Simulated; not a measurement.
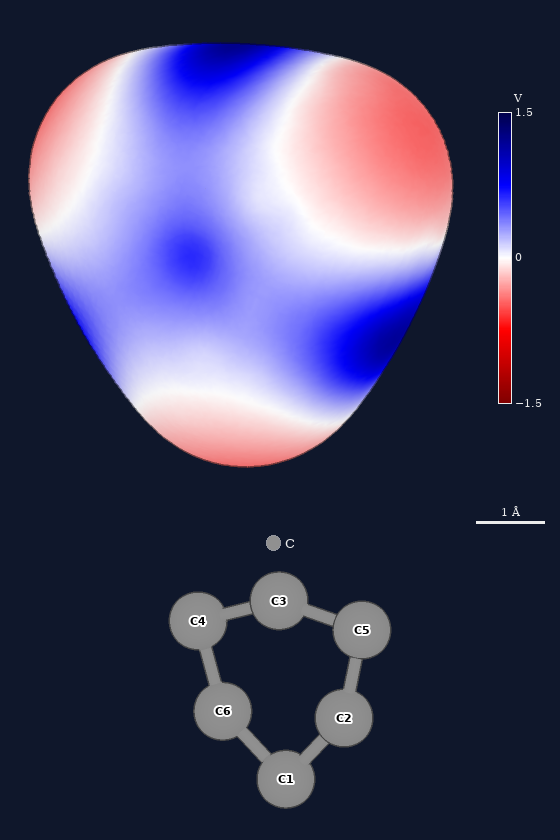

*C6. The electrostatic potential painted on the density surface at 0.001 e/bohr³, seen at a tilt; red is negative and blue positive. The bare structure is drawn below in the same view.*

Geometry: PBE0-D4/def2-SVP.

The calculation used RKS PBE0-D4/def2-TZVP.

```yaml
atoms:
  - { symbol: C, position_ang: [-0.5613, 1.3643, -0.0093] }
  - { symbol: C, position_ang: [-1.0826, 0.1456, 0.0312] }
  - { symbol: C, position_ang: [0.4158, -1.0106, 0.0069] }
  - { symbol: C, position_ang: [1.4615, -0.1966, -0.0421] }
  - { symbol: C, position_ang: [-0.9002, -1.1677, 0.0514] }
  - { symbol: C, position_ang: [0.6668, 0.8649, -0.0381] }
```

**Describe the electrostatic potential map.**

The most negative region (about −0.5 V) lies over C1, C4 and C5, the most positive (about +1.2 V) over C2, C3 and C6.

Run time: a run of the PBE0-D4/def2-TZVP single point behind this (6 atoms in its input) took 2.9 s on 2 threads of Arm Neoverse V1. Command: `dft run in.yaml --threads 2 --pin off --events-out ev --progress --plain --max-ram 4352MiB`. The host was shared, and the program was a development build.
